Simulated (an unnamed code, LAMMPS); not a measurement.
# How settings change the result for free surface of ionic liquid triethylsulfonium formate with water at 260 K (81 atoms), part 4 of 4

One fixed geometry of free surface of ionic liquid triethylsulfonium formate with water at 260 K (81 atoms) is solved on a ladder of settings. A setting counts as converged where the r.m.s. difference of forces stays under 1 % of the r.m.s. force.

unnamed code; Kohn-Sham DFT, PBE+D4, PAW (set soft_2), plane waves.

The cell: 21 C, 3 S, 50 H and 7 O. The network of contacts between molecules at the start is that of the classical potential that made the cell. Beside vacuum, support functions can miss their usual error bounds without a warning. Only the Γ point is sampled, in a cell whose shortest periodic width is 8 Å.

So far. Step 11 (Functional BLYP+D4): Forces differ from the reference by 126 meV/Å r.m.s., 15 % of their size; the gap by +0.017 eV. Step 12 (Another setting: hamiltonian.xc = "revpbe" and …): Forces differ from the reference by 61 meV/Å r.m.s., 7.3 % of their size; the gap by -0.027 eV. The run ended on the unpolarised solution; from a start without moments that doesn't show that none is preferred.

## (14) The reference in detail

The comparisons rest on this run, so its electronic structure is set out here.

Neighbours are counted within 1.34 Å (H-C), 1.21 Å (H-O), 1.85 Å (C-C), 1.68 Å (C-O), 2.21 Å (C-S).

Length of the force by element and coordination:

| element | coordination | atoms | mean length of the force (eV/Å) | spread | least | most |
| --- | --- | --- | --- | --- | --- | --- |
| C | all | 21 | 1.84 | 0.569 | 0.736 | 2.91 |
| C | 3 | 3 | 2.04 | 0.724 | 1.13 | 2.91 |
| C | 4 | 18 | 1.80 | 0.531 | 0.736 | 2.90 |
| H | all | 50 | 0.982 | 0.481 | 0.269 | 2.08 |
| O | all | 7 | 1.32 | 0.393 | 0.970 | 2.15 |
| O | 1 | 6 | 1.36 | 0.406 | 0.970 | 2.15 |
| O | 2 | 1 | 1.04 | 0 | 1.04 | 1.04 |
| S | all | 3 | 2.19 | 0.731 | 1.24 | 3.01 |

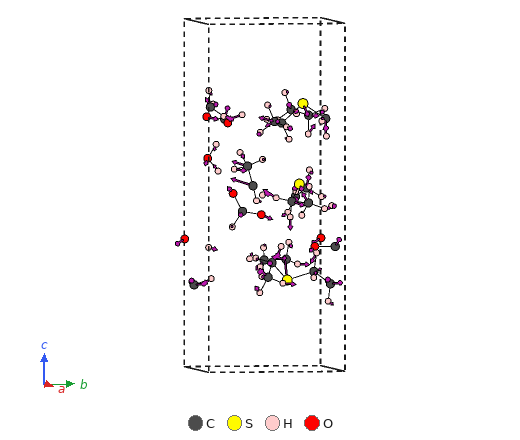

Forces as arrows; the longest in the cell is 3.01 eV/Å. Bonds to atoms that aren't drawn are left out. Some periodic images of atoms are drawn too.

Löwdin charges by element and coordination (they lack the spilled electrons, 0.035 e an atom on average):

| element | coordination | atoms | mean charge (e) | spread | least | most |
| --- | --- | --- | --- | --- | --- | --- |
| C | all | 21 | -0.275 | 0.293 | -0.461 | 0.461 |
| C | 3 | 3 | 0.427 | 0.03 | 0.388 | 0.461 |
| C | 4 | 18 | -0.393 | 0.0634 | -0.461 | -0.298 |
| H | all | 50 | 0.207 | 0.0568 | -0.0116 | 0.381 |
| O | all | 7 | -0.577 | 0.096 | -0.803 | -0.494 |
| O | 1 | 6 | -0.539 | 0.029 | -0.572 | -0.494 |
| O | 2 | 1 | -0.803 | 0 | -0.803 | -0.803 |
| S | all | 3 | 0.770 | 0.0141 | 0.756 | 0.790 |

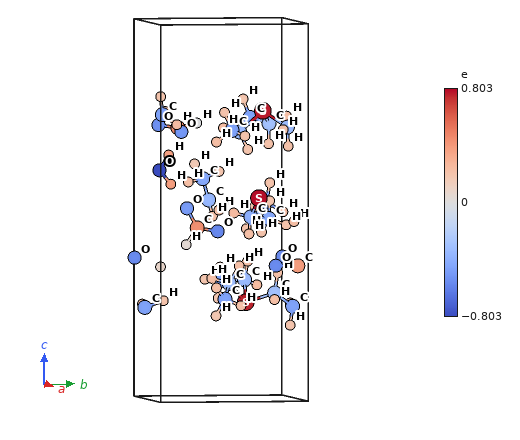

Atoms coloured by Löwdin charge. Bonds to atoms that aren't drawn are left out. Some periodic images of atoms are drawn too.

States in the cell by windows of 1 eV, zero at the Fermi level; the larger projections on atomic orbitals stand beside the total:

| from (eV) | to (eV) | total | C p | H s | O p | S p | C s |
| --- | --- | --- | --- | --- | --- | --- | --- |
| -18 | -17 | 3.0 | 0.3 | 0.4 | 0.1 | 0.0 | 0.2 |
| -17 | -16 | 0.2 | 0.0 | 0.0 | 0.0 | 0.0 | 0.1 |
| -16 | -15 | 9.2 | 0.7 | 2.2 | 0.0 | 0.6 | 5.6 |
| -15 | -14 | 4.1 | 0.5 | 0.9 | 0.0 | 0.2 | 2.2 |
| -14 | -13 | 4.2 | 0.7 | 1.0 | 0.0 | 0.0 | 1.8 |
| -13 | -12 | 0.3 | 0.0 | 0.1 | 0.0 | 0.0 | 0.1 |
| -12 | -11 | 9.9 | 2.0 | 3.1 | 0.0 | 0.7 | 3.8 |
| -11 | -10 | 8.0 | 1.9 | 2.4 | 0.0 | 0.6 | 2.4 |
| -10 | -9 | 0.0 | 0.0 | 0.0 | 0.0 | 0.0 | 0.0 |
| -9 | -8 | 13.0 | 6.5 | 2.7 | 0.8 | 1.3 | 0.9 |
| -8 | -7 | 19.5 | 11.2 | 4.3 | 0.8 | 1.7 | 0.7 |
| -7 | -6 | 10.0 | 5.2 | 2.6 | 1.1 | 0.4 | 0.1 |
| -6 | -5 | 28.3 | 16.0 | 6.3 | 3.3 | 1.3 | 0.2 |
| -5 | -4 | 34.0 | 15.3 | 8.1 | 6.0 | 3.1 | 0.1 |
| -4 | -3 | 11.1 | 4.9 | 3.2 | 1.7 | 1.0 | 0.0 |
| -3 | -2 | 1.6 | 0.1 | 0.1 | 1.3 | 0.0 | 0.0 |
| -2 | -1 | 2.2 | 0.0 | 0.0 | 2.1 | 0.0 | 0.0 |
| -1 | 0 | 17.3 | 0.2 | 1.2 | 15.5 | 0.0 | 0.1 |
| 0 | 1 | 1.0 | 0.0 | 0.1 | 0.9 | 0.0 | 0.0 |
| 1 | 2 | 1.2 | 0.3 | 0.1 | 0.0 | 0.4 | 0.1 |
| 2 | 3 | 10.0 | 2.3 | 0.9 | 0.0 | 2.9 | 1.1 |
| 3 | 4 | 7.8 | 1.2 | 1.7 | 0.0 | 1.0 | 0.8 |
| 4 | 5 | 22.0 | 4.0 | 4.6 | 1.1 | 0.5 | 1.4 |

With fixed occupations the program's Fermi level is the highest filled level; weight inside the gap is the broadening of levels at its edges.

Between -21 and -18 eV lie 17 more states.

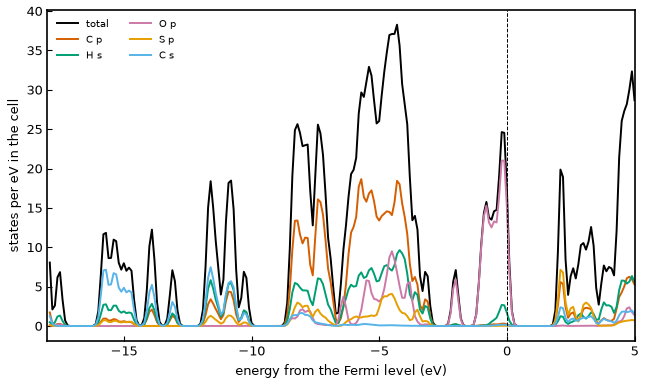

Total and projected density of states, with the broadening of the input.

The levels nearest the highest filled one (over half full), pooled over k-points and spins:

| level less the highest filled one (eV) | occupation |
| --- | --- |
| -0.469 | 2 |
| -0.268 | 2 |
| -0.245 | 2 |
| -0.133 | 2 |
| -0.089 | 2 |
| 0 | 2 |
| 2.11 | 0 |
| 2.14 | 0 |
| 2.16 | 0 |
| 2.56 | 0 |
| 2.85 | 0 |
| 3.03 | 0 |

Planar average of the electrostatic potential energy along the normal, with the Fermi level as zero, after a running mean with a triangular window 4 Å wide at its base:

| height (Å) | potential energy (eV) |
| --- | --- |
| 0.0 | 3.73 |
| 0.9 | 3.67 |
| 1.6 | 3.61 |
| 2.5 | 3.52 |
| 3.4 | 3.24 |
| 4.3 | 2.24 |
| 5.0 | 0.86 |
| 5.9 | -0.49 |
| 6.7 | -0.40 |
| 7.5 | 0.77 |
| 8.4 | 2.10 |
| 9.2 | 1.95 |
| 10.1 | 0.67 |
| 10.8 | 0.09 |
| 11.7 | 0.93 |
| 12.6 | 2.28 |
| 13.5 | 2.73 |
| 14.2 | 1.55 |
| 15.1 | -0.71 |
| 16.0 | -1.18 |
| 16.7 | 0.37 |
| 17.6 | 2.65 |
| 18.5 | 3.67 |
| 19.3 | 3.85 |
| 20.1 | 3.81 |
| 21.0 | 3.75 |

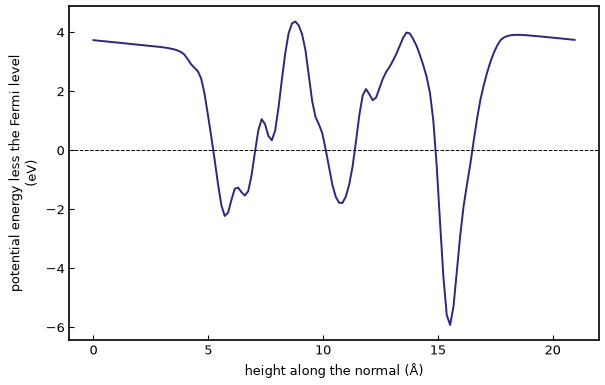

Planar average of the electrostatic potential energy; the dashed line is the Fermi level.

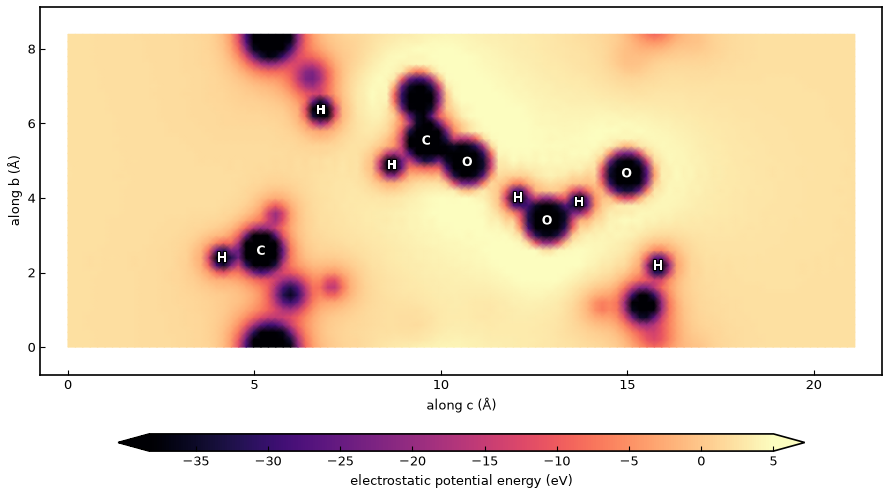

Electrostatic potential energy in the cb plane at fractional x = 0.436, with atoms of C and H and O within 0.2 Å of it. With pseudopotentials it is smooth inside the atoms' cores, unlike the true potential. The map starts off the cell's origin, so that atoms lie inside it.

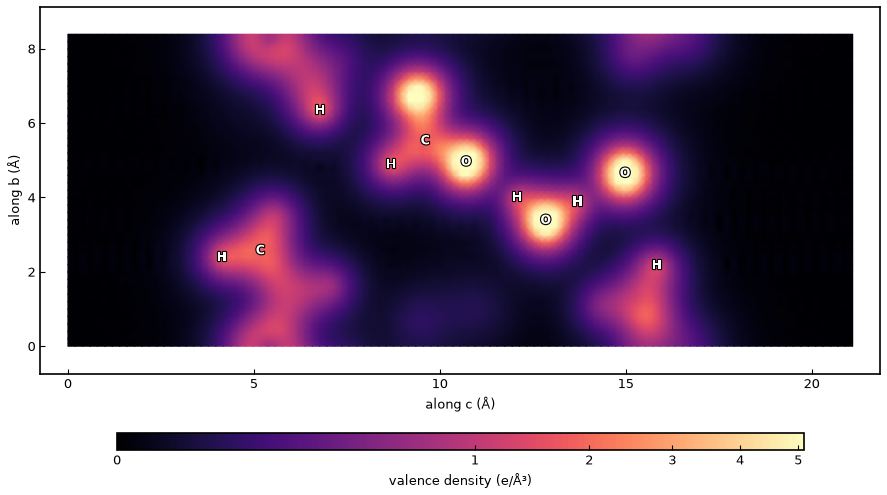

Valence density in the cb plane at fractional x = 0.436, with atoms of C and H and O within 0.2 Å of it. It is the smooth field of the valence electrons, not physical close to the nuclei. The map starts off the cell's origin, so that atoms lie inside it. The colour scale is stretched toward low values.

Mean Löwdin charges: C -0.28, H +0.21, O -0.58, S +0.77 e (they miss 1.5 % of the electrons, so they add up to more than the cell's charge). The largest share in the top eV of filled states is O p (91 % of the projected weight), and in the lowest eV of empty states S p (40 % of the projected weight).

## (15) Local order

Bonds and neighbours are counted at the geometry of the runs.

Normalised to the volume that the atoms fill. g(r), total and by pair (bins of 0.2 Å):

| r (Å) | total | H-H | H-C | H-O | H-S | C-C | C-O |
| --- | --- | --- | --- | --- | --- | --- | --- |
| 1.00 | 2.80 | 0.00 | 8.00 | 2.28 | 0.00 | 0.00 | 0.00 |
| 1.20 | 2.97 | 0.00 | 7.80 | 0.00 | 0.00 | 0.00 | 10.65 |
| 1.40 | 0.24 | 0.00 | 0.00 | 0.00 | 0.00 | 3.56 | 0.00 |
| 1.60 | 0.56 | 0.49 | 0.00 | 0.94 | 0.00 | 4.04 | 0.00 |
| 1.80 | 1.63 | 3.35 | 0.00 | 0.00 | 0.00 | 0.00 | 0.00 |
| 2.00 | 0.52 | 0.09 | 1.04 | 1.46 | 0.00 | 0.00 | 0.00 |
| 2.20 | 1.47 | 1.16 | 2.89 | 0.27 | 0.54 | 0.00 | 0.00 |
| 2.40 | 1.06 | 1.45 | 0.07 | 0.62 | 8.15 | 0.00 | 0.00 |
| 2.60 | 1.11 | 1.10 | 0.76 | 2.31 | 0.00 | 2.13 | 0.00 |
| 2.80 | 1.10 | 0.90 | 1.16 | 1.20 | 2.81 | 0.26 | 0.00 |
| 3.00 | 1.02 | 1.15 | 0.72 | 1.45 | 2.81 | 0.00 | 1.57 |
| 3.20 | 0.76 | 0.72 | 0.73 | 0.94 | 0.54 | 0.90 | 1.36 |
| 3.40 | 0.72 | 0.80 | 0.72 | 0.71 | 0.00 | 0.69 | 0.98 |
| 3.60 | 0.92 | 0.83 | 0.83 | 1.01 | 1.26 | 1.01 | 2.20 |
| 3.80 | 0.79 | 0.72 | 0.88 | 0.98 | 0.99 | 0.40 | 1.17 |
| 4.00 | 0.83 | 0.74 | 0.78 | 1.04 | 0.35 | 1.66 | 1.06 |
| 4.20 | 0.97 | 1.02 | 0.98 | 1.09 | 0.16 | 0.77 | 1.46 |
| 4.40 | 1.09 | 1.02 | 1.24 | 1.55 | 0.15 | 0.78 | 1.48 |
| 4.60 | 1.01 | 1.15 | 0.94 | 1.02 | 0.26 | 1.70 | 0.67 |
| 4.80 | 0.85 | 0.88 | 0.97 | 0.83 | 0.72 | 0.50 | 0.24 |
| 5.00 | 0.95 | 0.97 | 1.08 | 1.00 | 0.57 | 0.91 | 0.58 |
| 5.20 | 0.99 | 0.95 | 0.97 | 1.15 | 0.42 | 1.27 | 1.16 |
| 5.40 | 0.80 | 0.80 | 0.78 | 0.99 | 0.57 | 0.65 | 0.78 |
| 5.60 | 0.99 | 0.87 | 1.16 | 0.84 | 1.15 | 1.03 | 1.00 |
| 5.80 | 0.86 | 0.92 | 0.69 | 0.75 | 1.08 | 1.24 | 1.27 |
| 6.00 | 0.82 | 0.82 | 0.78 | 0.96 | 0.71 | 0.47 | 1.27 |
| 6.20 | 0.85 | 0.84 | 0.73 | 1.08 | 1.02 | 0.89 | 1.11 |
| 6.40 | 0.84 | 0.73 | 0.77 | 1.15 | 1.02 | 0.70 | 1.54 |

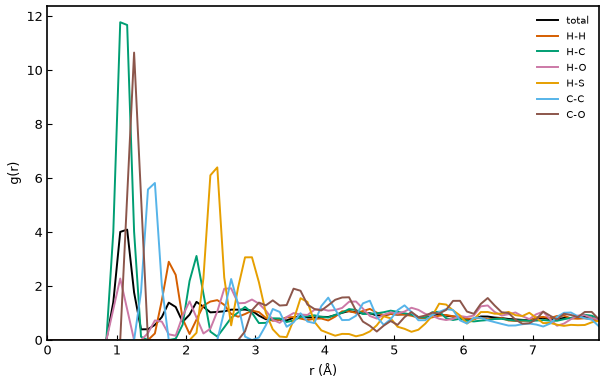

Pair distribution functions, lightly smoothed.

Bonds by pair of elements; cutoffs follow the first minimum of g(r), held within bounds set by covalent radii, and pairs that aren't listed don't count as bonded:

| pair A-B | cutoff (Å) | bonds | mean length (Å) | spread (Å) | shortest (Å) | B about A | A about B |
| --- | --- | --- | --- | --- | --- | --- | --- |
| H-C | 1.34 | 48 | 1.10 | 0.037 | 1.05 | 0.96 | 2.29 |
| H-O | 1.21 | 2 | 1 | 0 | 1 | 0.04 | 0.286 |
| C-C | 1.85 | 9 | 1.50 | 0.04 | 1.43 | 0.857 | 0.857 |
| C-O | 1.68 | 6 | 1.26 | 0.02 | 1.24 | 0.286 | 0.857 |
| C-S | 2.21 | 9 | 1.81 | 0.033 | 1.75 | 0.429 | 3 |

How many atoms have how many bonded neighbours:

| element | mean | 1 | 2 | 3 | 4 |
| --- | --- | --- | --- | --- | --- |
| C | 3.86 | 0 | 0 | 3 | 18 |
| H | 1 | 50 | 0 | 0 | 0 |
| O | 1.14 | 6 | 1 | 0 | 0 |
| S | 3 | 0 | 0 | 3 | 0 |

Bond angles, per cent of each kind in bins of 5°:

| angle (°) | C-C-H | H-C-H | H-C-S |
| --- | --- | --- | --- |
| 95–100 | 2.2 | 0.0 | 0.0 |
| 100–105 | 4.4 | 22.2 | 11.1 |
| 105–110 | 46.7 | 27.8 | 44.4 |
| 110–115 | 42.2 | 44.4 | 44.4 |
| 115–120 | 4.4 | 5.6 | 0.0 |

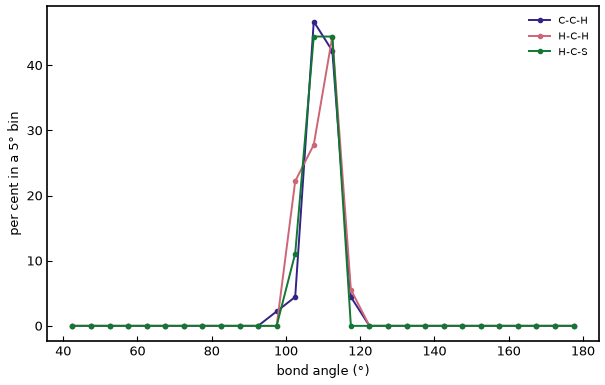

Distributions of the most common bond angles.

Bond angles (no mean is given where the spread exceeds 20°):

| angle | count | mean (°) | spread (°) |
| --- | --- | --- | --- |
| C-C-H | 45 | 110 | 3.4 |
| H-C-H | 36 | 109 | 4.3 |
| H-C-S | 18 | 109 | 3.1 |
| C-C-S | 9 | 111 | 3.3 |
| C-S-C | 9 | 95 | 2.1 |

Bond length by coordination (bonds to H left out):

| element | coordination | atoms | mean bond length (Å) |
| --- | --- | --- | --- |
| C | 3 | 3 | 1.26 |
| C | 4 | 18 | 1.61 |
| O | 1 | 6 | 1.26 |

Counting bonds as in the table, 86 % of C atoms have 4, all H atoms have 1, 86 % of O atoms have 1 and all S atoms have 3 bonded neighbours. The C-C-H angle averages 110° with a spread of 3°.

Local excerpt of 12 atoms (numbers count through the whole input) about H9, picked at random; x, y, z are measured from there.

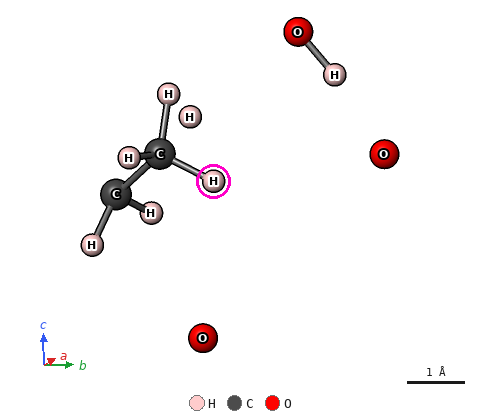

The atoms of the table, within 3.2 Å (arrows a, b, c point along x, y, z); some may hide others; the central atom is ringed.

| atom | x | y | z | distance (Å) | bonds | Löwdin charge (e) | Fx | Fy | Fz (eV/Å) |
| --- | --- | --- | --- | --- | --- | --- | --- | --- | --- |
| H9 | 0.00 | 0.00 | 0.00 | 0.00 | 1 | 0.24 | -0.22 | 0.45 | 0.02 |
| C1 | -0.42 | -0.86 | 0.52 | 1.09 | 4 | -0.46 | 1.99 | -0.01 | 1.64 |
| H8 | 0.31 | -1.64 | 0.34 | 1.71 | 1 | 0.20 | 0.67 | -0.34 | 0.56 |
| H10 | -0.53 | -0.65 | 1.60 | 1.81 | 1 | 0.20 | 0.51 | 0.21 | -0.41 |
| C2 | -1.65 | -1.31 | -0.06 | 2.11 | 4 | -0.32 | -1.82 | 0.40 | -0.55 |
| H11 | -2.27 | -0.48 | -0.29 | 2.34 | 1 | 0.23 | -0.85 | 0.63 | -0.12 |
| H12 | -1.47 | -1.81 | -0.99 | 2.54 | 1 | 0.21 | -0.43 | -0.56 | -0.45 |
| O67 | -1.68 | 0.27 | -2.58 | 3.09 | 1 | -0.56 | -1.83 | -0.80 | -0.80 |
| H81 | 2.00 | 1.66 | 1.68 | 3.10 | 1 | 0.38 | -0.21 | -0.49 | 0.70 |
| O75 | 1.81 | 2.62 | 0.31 | 3.20 | 1 | -0.49 | 0.49 | -0.67 | 0.73 |
| H15 | 2.88 | -1.27 | 0.74 | 3.23 | 1 | 0.19 | 0.29 | 0.28 | -0.84 |
| O79 | 1.84 | 1.05 | 2.45 | 3.24 | 2 | -0.80 | 0.63 | -0.38 | -0.74 |

The column of bonds counts only the pairs H-C within 1.34 Å, H-O within 1.21 Å, C-C within 1.85 Å, C-O within 1.68 Å, C-S within 2.21 Å; other neighbours, such as metal atoms beside each other in a compound, aren't counted, and periodic images can show an atom twice.

## (16) Summary of results

```
free energy per atom                             : -157.3676 eV/atom
r.m.s. force component                           : 0.8283 eV/Å
gap (highest filled to lowest empty level) : 2.114 eV
wall time of the 10 DFT runs                     : 3.7 min
```

What this shows: Tightening the reference moves its forces by 1.4 % with cutting off the images along the normal, so it isn't converged in the treatment of images. No finished run tests a higher cutoff or a denser k-mesh on its own, so convergence there is open. Of the other numerical variants, support functions medium (0.73 %) stays within 1 % of the reference; cutoff 350 eV (3.0 %) and cutoff 250 eV (18 %) lie over 1 %. Among the changes of functional, dispersion, potentials or spin set against this reference that can be judged, functional LDA (no dispersion) moves the forces most, by 245 meV/Å r.m.s. (30 %). Left aside here: hamiltonian.xc = "revpbe" and magnetization.spin_polarized = true (61 meV/Å). At 81 atoms the run with support functions medium takes roughly 11 times the time of plane waves (whose run also made extra analyses, so the like-for-like ratio is larger), in 18 SCF cycles against 10. In energy the support functions at preset levels lie below plane waves at 420 eV. Their grid holds more waves than that cutoff, so part of the difference is likely the reference's own basis error.

In the run with isolated slab (cell lengthened by the program): the potential stands 4.15 eV above the highest filled level over the upper face and 3.04 eV under the lower one, a reading of the ionisation potential at this level; the difference is the slab's dipole. In the reference run: the highest filled and lowest empty levels differ by 2.11 eV (at Γ alone); a semilocal functional tends to put such gaps too low. Counting bonds as in the table, 86 % of C atoms have 4, all H atoms have 1, 86 % of O atoms have 1 and all S atoms have 3 bonded neighbours.

**Limits.** The force components of 0.83 eV/Å r.m.s. hold both thermal displacement and the mismatch between the potential that made the cell and DFT, above all in bond lengths inside molecules.

Wall times in the study that this comes from, which may hold more runs than are used here (H50C21S3O7, 81 atoms), on shared hosts:

| program | run | level | k-mesh | cutoff | hardware | runs | wall time |
| --- | --- | --- | --- | --- | --- | --- | --- |
| unnamed code | SCF and DOS | PBE+D4 | 1×1×1 | 420 eV | 4 threads of Arm Neoverse V2 | 2 | 11 to 37 s each |
| unnamed code | SCF and DOS | PBE+D4, medium-accuracy support functions | 1×1×1 | 464 eV | 4 threads of Arm Neoverse V2 | 1 | 1.9 min |
| unnamed code | SCF and DOS | PBEsol+D4 | 1×1×1 | 420 eV | 4 threads of Arm Neoverse V2 | 1 | 9.7 s |
| unnamed code | SCF and DOS | LDA | 1×1×1 | 420 eV | 4 threads of Arm Neoverse V2 | 1 | 8.5 s |
| unnamed code | SCF and DOS | PBE+D3(BJ) | 1×1×1 | 420 eV | 4 threads of Arm Neoverse V2 | 1 | 9 s |
| unnamed code | SCF and DOS | PBE+D4 | 1×1×1 | 350 eV | 4 threads of Arm Neoverse V2 | 1 | 8.2 s |
| unnamed code | SCF and DOS (altered settings) | PBE+D4 | 1×1×1 | 250 eV | 4 threads of Arm Neoverse V2 | 1 | 5.6 s |
| unnamed code | SCF and DOS | BLYP+D4 | 1×1×1 | 420 eV | 4 threads of Arm Neoverse V2 | 1 | 11 s |
| unnamed code | SCF and DOS | revPBE+D4, spin-polarised | 1×1×1 | 420 eV | 4 threads of Arm Neoverse V2 | 1 | 11 s |

[Logs are printed without paths, hosts, clocks, repeated set-up lines and the standing remarks that a program may print on its own settings, such as how far it seeks lower states.]

[Hosts, paths, dates, database ids (printed as entryN), source tags and the programs' standing remarks are cut or masked in the printed files.]
